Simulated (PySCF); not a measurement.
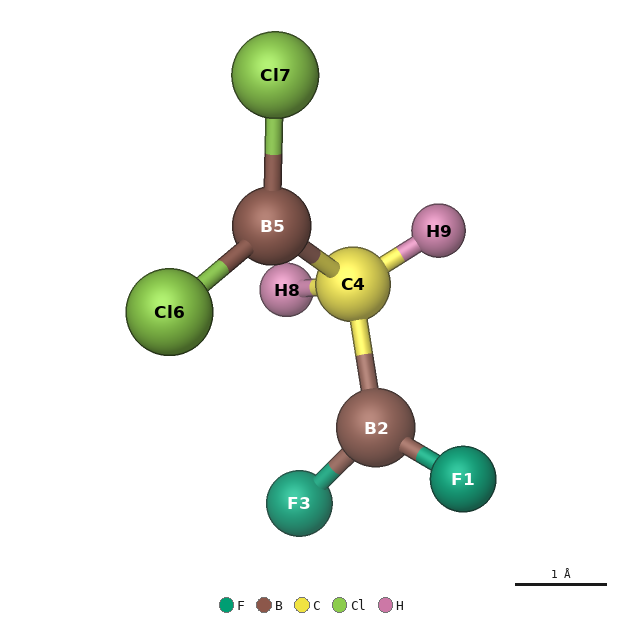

The atoms are numbered. Geometry: a frame of a GFN2-xTB molecular-dynamics simulation, not a minimum.

List the bonds and their lengths.

```
  bond  length (Å)   order
 F1–B2       1.274  single
 B2–F3       1.308  single
 B2–C4       1.604  single
 C4–B5       1.599  single
 C4–H8       1.161  single
 C4–H9       1.116  single
B5–Cl6       1.732  single
B5–Cl7       1.724  single
```

Timing: the PBE0/pcSseg-1 NMR shielding run behind this (9 atoms in its input) needed 25 s on one thread (processor not recorded).
